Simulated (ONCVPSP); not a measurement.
# Ge: generating and testing an ONCV potential

Do these settings give a usable potential? It is generated, then checked for transferability, scattering, ghosts and hardness.

The numbers are computed with ONCVPSP 4.0.1.1 (patched build) (PBEsol, scalar-relativistic, spin-unpolarised reference atom).

## 1. Starting point

Typed settings, in words:

* element: germanium (Ge, Z = 32)
* type: optimised norm-conserving Vanderbilt (ONCV)
* frozen core: [Ne] 3s2
* valence charge: 20
* reference configuration: 3p6 3d10 4s2 4p2
* partial waves: 4s: rc 1.65 bohr, ncon 4, nbas 7, qcut 3.2 1/bohr, 3 projectors, debl 3.4 Ha; 3p+4p: rc 0.90 bohr, ncon 4, nbas 9, qcut 17.1 1/bohr, 2 projectors; 3d: rc 0.85 bohr, ncon 3, nbas 8, qcut 21.4 1/bohr, local
* local potential: the d channel
* core correction: polynomial model core, fcfact 0.35

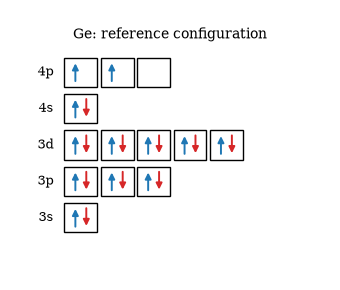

The outer shells as boxes. The arrows follow Hund's rule for the drawing; the calculation itself is spin-unpolarised.

## 2. The generation run

Input file Ge.dat:

```
# ATOM AND REFERENCE CONFIGURATION
# atsym  z   nc   nv     iexc    psfile
  Ge 32.00    4    4  -116133      upf
#
#   n    l    f
    1    0    2.00
    2    0    2.00
    2    1    6.00
    3    0    2.00
    3    1    6.00
    3    2   10.00
    4    0    2.00
    4    1    2.00
#
# PSEUDOPOTENTIAL AND OPTIMIZATION
# lmax
    2
#
#   l,   rc,      ep,       ncon, nbas, qcut
    0    1.65    0.00    4    7    3.20
    1    0.90    0.00    4    9   17.10
    2    0.85    0.00    3    8   21.40
#
# LOCAL POTENTIAL
# lloc, lpopt,  rc(5),   dvloc0
    2    5    0.85    0.00
#
# VANDERBILT-KLEINMAN-BYLANDER PROJECTORs
# l, nproj, debl
    0    3    3.40
    1    2    2.60
    2    0    1.50
#
# MODEL CORE CHARGE
# icmod, fcfact, rcfact
    1    0.35    0.00
#
# LOG DERIVATIVE ANALYSIS
# epsh1, epsh2, depsh
   -6.00    5.00    0.04
#
# OUTPUT GRID
# rlmax, drl
    6.00    0.01
#
# TEST CONFIGURATIONS
# ncnf
    4
# nvcnf
#   n    l    f
    4
    3    1    6.00
    3    2   10.00
    4    0    2.00
    4    1    1.00
#
    4
    3    1    6.00
    3    2   10.00
    4    0    2.00
    4    1    0.00
#
    4
    3    1    6.00
    3    2   10.00
    4    0    1.00
    4    1    0.00
#
    4
    3    1    6.00
    3    2    9.00
    4    0    2.00
    4    1    2.00
#
```

Run with:

```sh
oncvpsp.x < Ge.dat > Ge.out
```

The output, Ge.out (without the consistency checks and plot data):

```text
ONCVPSP  (Optimized Norm-Conservinng Vanderbilt PSeudopotential)
scalar-relativistic version 4.0.1.1, modified

#   n    l    f        energy (Ha)
    1    0    2.00    -4.0247926E+02
    2    0    2.00    -5.0369946E+01
    2    1    6.00    -4.4028549E+01
    3    0    2.00    -6.1781554E+00
    3    1    6.00    -4.2418163E+00
    3    2   10.00    -1.0772108E+00
    4    0    2.00    -4.3157489E-01
    4    1    2.00    -1.4321623E-01

Reference configufation results
  iterations    26
  all-electron total energy (Ha)   -2.09729404D+03

Begin loop to  construct optimized pseudo wave functions
and semi-local pseudopoentials for all angular momenta

   Wellstate for l =  0  n =  6
     eigenvalue =   2.9684
     asymptotic potential =   3.4684
     half-point radius =  3.2166

   Wellstate for l =  0  n =  7
     eigenvalue =   6.3684
     asymptotic potential =   6.8684
     half-point radius =  3.0162

Calculating optimized projector #   1

 for l=   0

    Fraction of norm inside rc  0.305180
    Optimizing pswf for qcut=   3.19 a_B^-1,  ecut=   5.10 Ha
    Residual kinetic energy error=  1.37D-02 Ha

    Energy error per electron        Cutoff
         Ha          eV             Ha
         0.01000     0.27211        5.61
         0.00100     0.02721       29.26
         0.00010     0.00272       41.15
         0.00001     0.00027       47.78

Calculating optimized projector #   2

 for l=   0

    Fraction of norm inside rc  0.102806
    Optimizing pswf for qcut=   3.19 a_B^-1,  ecut=   5.10 Ha
    Residual kinetic energy error=  1.86D-01 Ha

    Energy error per electron        Cutoff
         Ha          eV             Ha
         0.01000     0.27211       13.54
         0.00100     0.02721       33.12
         0.00010     0.00272       55.69
         0.00001     0.00027       69.59

Calculating optimized projector #   3

 for l=   0

    Fraction of norm inside rc  0.082825
    Optimizing pswf for qcut=   3.19 a_B^-1,  ecut=   5.10 Ha
    Residual kinetic energy error=  4.34D-01 Ha

    Energy error per electron        Cutoff
         Ha          eV             Ha
         0.01000     0.27211       42.81
         0.00100     0.02721       79.96
         0.00010     0.00272       90.40
         0.00001     0.00027      114.76

Calculating optimized projector #   1

 for l=   1

    Fraction of norm inside rc  0.845594
    Optimizing pswf for qcut=  17.11 a_B^-1,  ecut= 146.34 Ha
    Residual kinetic energy error=  1.32D-08 Ha

    Energy error per electron        Cutoff
         Ha          eV             Ha
         0.01000     0.27211       47.54
         0.00100     0.02721       58.82
         0.00010     0.00272       68.60
         0.00001     0.00027      102.74

Calculating optimized projector #   2

 for l=   1

    Fraction of norm inside rc  0.020718
    Optimizing pswf for qcut=  17.11 a_B^-1,  ecut= 146.34 Ha
    Residual kinetic energy error=  4.28D-09 Ha

    Energy error per electron        Cutoff
         Ha          eV             Ha
         0.01000     0.27211       31.92
         0.00100     0.02721       45.68
         0.00010     0.00272       57.03
         0.00001     0.00027       69.57

Calculating optimized projector #   1

 for l=   2

    Fraction of norm inside rc  0.696389
    Optimizing pswf for qcut=  21.41 a_B^-1,  ecut= 229.22 Ha
    Residual kinetic energy error=  2.50D-08 Ha

    Energy error per electron        Cutoff
         Ha          eV             Ha
         0.01000     0.27211      130.69
         0.00100     0.02721      156.49
         0.00010     0.00272      177.90
         0.00001     0.00027      195.23

Construct Vanderbilt / Kleinmman-Bylander projectors

B matrix Hermiticity error, ll=   0
   1   2   -2.2344E-04
   1   3    3.6216E-04
   2   3    2.0424E-04

  Orthonormal projector coefficients  5.7687E+01  1.1187E+01  1.3057E+00

B matrix Hermiticity error, ll=   1
   1   2    4.9836E-04

  Orthonormal projector coefficients  2.0234E+01 -1.1936E+01

Model core correction analysis
  based on d2Exc/dn_idn_j

d2excae - all-electron derivatives

   -4.166299D-02   -3.415234D-02   -3.014119D-03   -1.341643D-03
   -3.416754D-02   -3.312088D-02   -4.665265D-03   -1.849222D-03
   -3.226739D-03   -5.272608D-03   -8.653351D-03   -3.388272D-03
   -1.471174D-03   -2.256973D-03   -3.922901D-03   -1.576067D-03

d2excps - pseudofunction derivatives with no core correction

   -4.689624D-02   -4.183423D-02   -2.628935D-03   -1.512896D-03
   -4.184947D-02   -3.896202D-02   -4.531269D-03   -2.117097D-03
   -2.841959D-03   -5.140283D-03   -8.797222D-03   -3.384560D-03
   -1.642679D-03   -2.525984D-03   -3.920714D-03   -1.604375D-03

rms 2nd derivative error    3.354901E-03

Polynomial model core charge

d2excps - pseudofunction derivatives with core correction

   -4.075589D-02   -3.653325D-02   -2.498381D-03   -1.312577D-03
   -3.654839D-02   -3.419557D-02   -4.371602D-03   -1.929752D-03
   -2.710827D-03   -4.978975D-03   -8.663399D-03   -3.333403D-03
   -1.442001D-03   -2.337526D-03   -3.868058D-03   -1.573899D-03

rms 2nd derivative error    9.367617E-04

Pseudoatom total energy -231.834521

Diagnostic tests using Vanderbilt-Kleinman-Bylander pseudopotentials
  1 or more projectors used as specified by nproj input data

   l    rcore       rmatch      e in        delta e   norm test  slope test

   0   1.6531594   1.7033529  -0.4315749  -0.0000019   1.0000397   0.9999631
   0   1.6531594   1.7033529   2.9684251   0.0000038   1.0002980   1.0002980
   0   1.6531594   1.7033529   6.3684251   0.0002165   1.0003699   1.0003699

   1   0.9034803   0.9309119  -4.2418163  -0.0001088   1.0003799   1.0004004
   1   0.9034803   0.9309119  -0.1432162   0.0000123   1.0000714   1.0001264

   2   0.8510183   0.8768570  -1.0772108  -0.0000176   0.9999985   1.0000278

 Testing for bound ghosts
   n   l    E NL Schr. Eq   E Basis Diag.   E Cutoff

       0                       -7.208476     95.27  WARNING - GHOST(-)
   1   0       -0.431577       -0.423063     95.27

   2   1       -4.241925       -4.241771    484.90
   3   1       -0.143204        0.476541    484.90

 Testing for highly-localized positive-energy ghosts
       l    <radius>/rc     E Basis Diag.   E Cutoff

       0        0.548362       10.111376     95.27  WARNING - GHOST(+)

       0        0.327958       70.696878     95.27  WARNING - GHOST(+)

Test configuration 0

   n   l     f        eae           eps        diff
   1   0  2.0000 -402.47925915
   2   0  2.0000  -50.36994596
   2   1  6.0000  -44.02854919
   3   0  2.0000   -6.17815540
   3   1  6.0000   -4.24181632   -4.24192507   -1.09D-04
   3   2 10.0000   -1.07721084   -1.07722845   -1.76D-05
   4   0  2.0000   -0.43157489   -0.43157682   -1.93D-06
   4   1  2.0000   -0.14321623   -0.14320389    1.23D-05

    Total energies and differences
      AE_ref= -2.09729404D+03  AE_tst= -2.09729404D+03  dif=  0.00D+00
      PS_ref= -2.31834521D+02  PS_tst= -2.31834521D+02  dif=  1.42D-13
      PSP excitation error= -1.42D-13

Test configuration 1

   n   l     f        eae           eps        diff
   1   0  2.0000 -402.81481964
   2   0  2.0000  -50.70273372
   2   1  6.0000  -44.36169648
   3   0  2.0000   -6.51055147
   3   1  6.0000   -4.57423367   -4.57498717   -7.53D-04
   3   2 10.0000   -1.40889149   -1.40957213   -6.81D-04
   4   0  2.0000   -0.73106627   -0.73100809    5.82D-05
   4   1  1.0000   -0.41368296   -0.41365942    2.35D-05

    Total energies and differences
      AE_ref= -2.09729404D+03  AE_tst= -2.09702014D+03  dif=  2.74D-01
      PS_ref= -2.31834521D+02  PS_tst= -2.31560601D+02  dif=  2.74D-01
      PSP excitation error= -1.92D-05

Test configuration 2

   n   l     f        eae           eps        diff
   1   0  2.0000 -403.22436181
   2   0  2.0000  -51.10592045
   2   1  6.0000  -44.76566347
   3   0  2.0000   -6.91266269
   3   1  6.0000   -4.97630339   -4.97786028   -1.56D-03
   3   2 10.0000   -1.80910453   -1.81069711   -1.59D-03
   4   0  2.0000   -1.07613442   -1.07598051    1.54D-04

    Total energies and differences
      AE_ref= -2.09729404D+03  AE_tst= -2.09645239D+03  dif=  8.42D-01
      PS_ref= -2.31834521D+02  PS_tst= -2.30992814D+02  dif=  8.42D-01
      PSP excitation error= -6.11D-05

Test configuration 3

   n   l     f        eae           eps        diff
   1   0  2.0000 -403.75293915
   2   0  2.0000  -51.62171909
   2   1  6.0000  -45.28256486
   3   0  2.0000   -7.42891696
   3   1  6.0000   -5.49206982   -5.48851919    3.55D-03
   3   2 10.0000   -2.31953567   -2.31688988    2.65D-03
   4   0  1.0000   -1.48424128   -1.48477848   -5.37D-04

    Total energies and differences
      AE_ref= -2.09729404D+03  AE_tst= -2.09517392D+03  dif=  2.12D+00
      PS_ref= -2.31834521D+02  PS_tst= -2.29714087D+02  dif=  2.12D+00
      PSP excitation error= -3.14D-04

Test configuration 4

   n   l     f        eae           eps        diff
   1   0  2.0000 -403.26502203
   2   0  2.0000  -51.19621734
   2   1  6.0000  -44.85137227
   3   0  2.0000   -6.92278726
   3   1  6.0000   -4.97786316   -4.98801377   -1.02D-02
   3   2  9.0000   -1.79034295   -1.79683804   -6.50D-03
   4   0  2.0000   -0.83636980   -0.83202333    4.35D-03
   4   1  2.0000   -0.48490008   -0.48569943   -7.99D-04

    Total energies and differences
      AE_ref= -2.09729404D+03  AE_tst= -2.09587215D+03  dif=  1.42D+00
      PS_ref= -2.31834521D+02  PS_tst= -2.30409277D+02  dif=  1.43D+00
      PSP excitation error= -3.36D-03
```

Wall time 4.8 s (1 thread of Neoverse-V1, shared host).

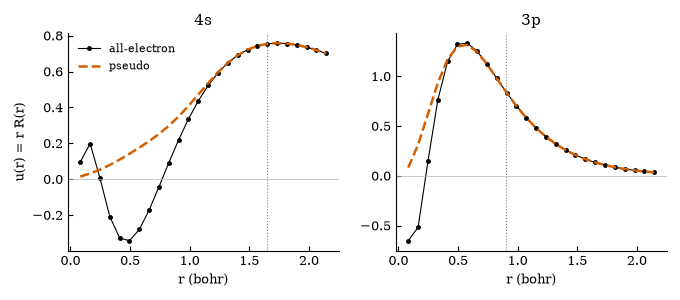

All-electron and pseudo partial waves (4s, 3p), with the matching radii dotted. The curves join 26 sampled radii, too few to resolve the innermost nodes.

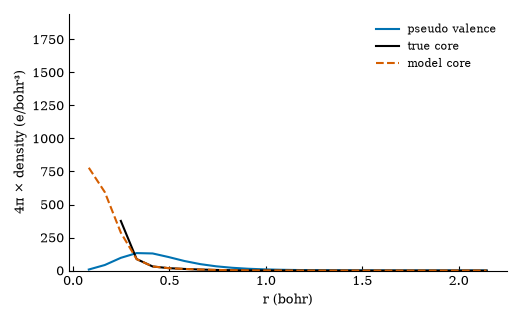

Valence density, true core and model core. The true core is left out near the nucleus, where the program caps it.

## 3. The configuration tests of the same run

Energies count from the reference configuration 3p6 3d10 4s2 4p2; the error is all-electron less pseudo.

| valence configuration | charge | ΔE all-electron (eV) | error AE − PS (meV) |
| --- | --- | --- | --- |
| 3p6 3d10 4s2 4p1 | +1 | 7.453 | -0.5 |
| 3p6 3d10 4s2 4p0 | +2 | 22.902 | -1.7 |
| 3p6 3d10 4s1 4p0 | +3 | 57.691 | -8.5 |
| 3p6 3d9 4s2 4p2 | +1 | 38.691 | -91 |

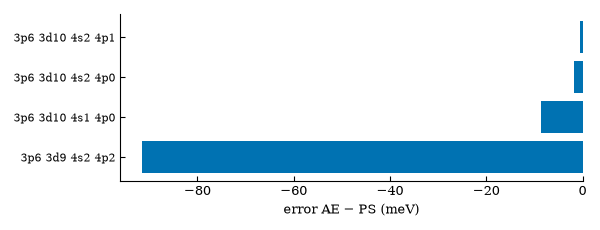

Error of the potential in each test configuration.

## 4. Does it scatter like the atom?

Taken from the files of the generation run. The phase is arctan(r·R′/R) of the radial function R, unwrapped, with energies in Ha. A pole is an energy at which the radial function vanishes at the test radius. The pseudo phase is shifted by a multiple of π to meet the all-electron one at the reference energy. Levels narrower than the energy grid can be missing from the poles. The last column is the largest difference on the grid between −0.5 and +0.5 Ha.

| channel | radius (bohr) | reference (Ha) | poles AE | poles PS | window around the reference with phases within 0.05 rad (Ha) | largest difference near zero (rad) |
| --- | --- | --- | --- | --- | --- | --- |
| s | 1.67 | -0.43 | 2.54 | 2.54 | the whole range | 0.000 |
| p | 0.91 | -0.14 | -1.82 | -1.82 | the whole range | 0.000 |
| d | 0.86 | -1.08 | 1.74 | 1.88 | below 4.8 | 0.005 |

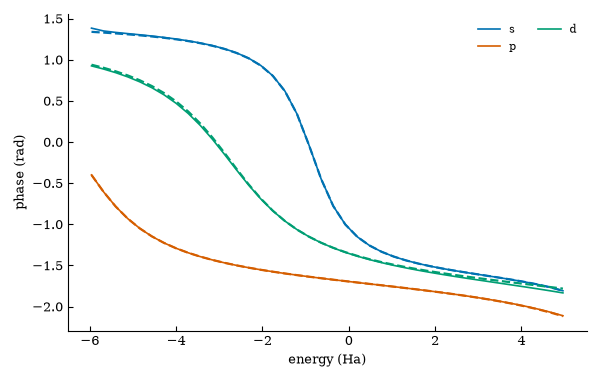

All-electron (solid) and pseudo (dashed) phases against energy.

## 5. Plane-wave cutoff and ghosts

Read off the output, the cutoffs (Ha) at which the residual kinetic energy of the hardest occupied pseudo-wave falls to 1 and 0.1 mHa per electron: 156 Ha and 178 Ha.

The program's own ghost test: GHOST(-) flagged for s at -196.2 eV; GHOST(+) flagged for s at 275.1 eV, s at 1923.8 eV.

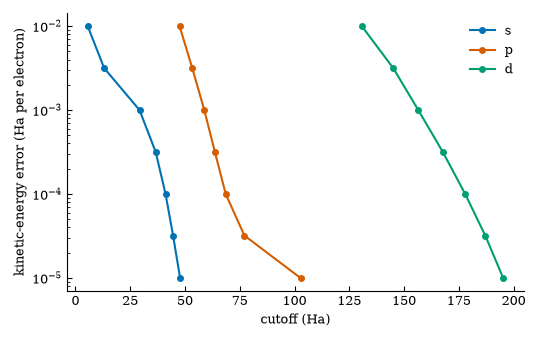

Convergence profile of the first projector's wave in each channel.

## 6. Outcome

```
                                                quantity                         value
  cutoffs for 1 and 0.1 mHa per electron, occupied waves             156 Ha and 178 Ha
                                            bound ghosts               s at -196.15 eV
                                          GHOST(+) flags     s at 275 eV, s at 1924 eV
                            largest test error (AE − PS)  -91 meV, for 3p6 3d9 4s2 4p2
largest phase difference near zero energy, channels read                     0.005 rad
 rms error of d²Exc/dn², without and with the model core             3.35 and 0.94 mHa
```

A bound ghost (s) makes it unfit for use: electrons can fall into a state that the atom doesn't have. The worst unpolarised test, 3p6 3d9 4s2 4p2, is off by 91 meV on 38.7 eV; by total energies transferability rates as fair. By its cutoff, 156 Ha for the looser tolerance, it is very hard. At the looser tolerance the 3d wave is the slowest; 3p needs 59 Ha. Near zero energy the phases of the channels with partial waves agree within 0.005 rad. The program also flags highly localised states, GHOST(+) (s). These are tests on the free atom; a crystal test is still owed.
